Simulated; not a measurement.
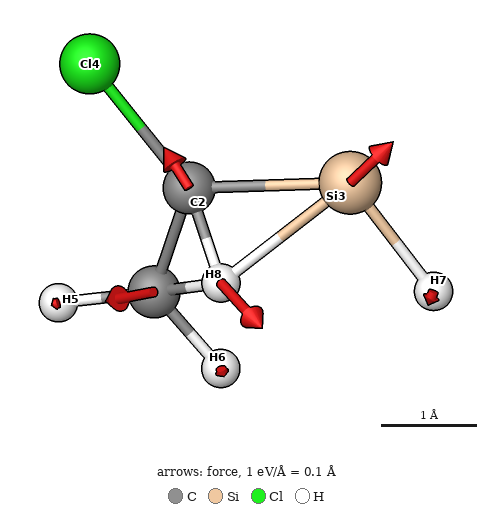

Starting geometry of C₂H₄ClSi (charge +1) with the computed forces as red arrows. A ball-and-stick model, seen at a tilt.



All numbers below come from RKS PBE-D4/def2-SVP. Set-up: force threshold 0.03 eV/Å; at most 250 steps.

> What follows when this structure is relaxed?

It isn't relaxed: the largest force vector, on an H atom, is 9.19 eV/Å. The final displacements have little in common with the starting forces (cosine between the two patterns −0.10). The atom that moves furthest after the best rigid fit is an H atom (1.59 Å). By element the largest moves are H 1.59 Å, Si 1.05 Å, Cl 0.85 Å, C 0.43 Å. Among the contacts that change: H–Si 1.793 → 3.892 Å, C–H 1.058 → 2.122 Å, C–C 1.349 → 1.461 Å, C–Si 1.796 → 1.868 Å. Bonds break: C–H (1.06 → 2.12 Å). Bond angles that change, for instance: C–C–H 50.4° → 110.2°, H–C–H 153.4° → 104.7°, H–C–H 76.4° → 110.8°. Among other motions, groups turn about C–Si by about 95°. Over 26 accepted moves (28 points after the start) the energy falls by 491.4 kJ/mol. The largest force component goes from 8.9 to 0.017 eV/Å. The line search rejected the trial steps at points 14, 20 of the run, counted from 0. The run took 69 s on 2 threads of Intel Xeon Platinum 8259CL @ 2.50GHz, on a shared host.
